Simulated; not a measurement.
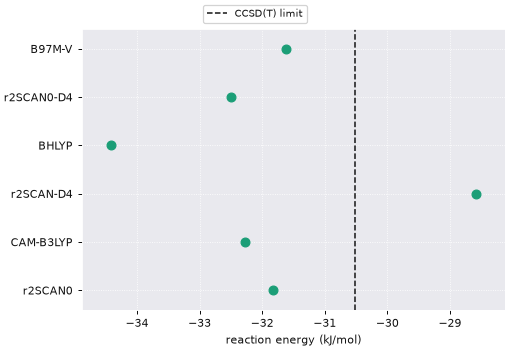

Electronic reaction energy of CHClF₂ (FC(F)Cl) + CH₃FO (OCF) → C₂H₃F₃O (FCOC(F)F) + HCl (Cl) (SMILES in brackets) at several levels (functionals in def2-TZVPP unless a basis is named), isolated molecules at PBE0-D4 triple-zeta geometries, minima by their frequencies, no zero-point or thermal terms. The line is frozen-core CCSD(T) at the basis limit (MP2 extrapolated from triple and quadruple zeta, plus CCSD(T) less MP2 in a smaller set). No dispersion term is added to BHLYP, CAM-B3LYP and r2SCAN0. The limit lies 5.5 kJ/mol from CCSD(T)/def2-TZVPP, so the line itself is uncertain by a part of that.

**What do zero-point energy and temperature add?**

Zero-point change −7.6 kJ/mol; at 298.15 K and 1 bar the CCSD(T) limit plus thermal terms gives an enthalpy of reaction of −35.8 and a free energy of −29.2 kJ/mol (harmonic PBE0-D4 modes, ideal gas).

**Which level comes closest to the line (CCSD(T) limit), and which misses most?**

Closest B97M-V (−31.6 kJ/mol), against −30.5 kJ/mol; farthest BHLYP (−34.4 kJ/mol).

Note: one conformer of each flexible molecule.
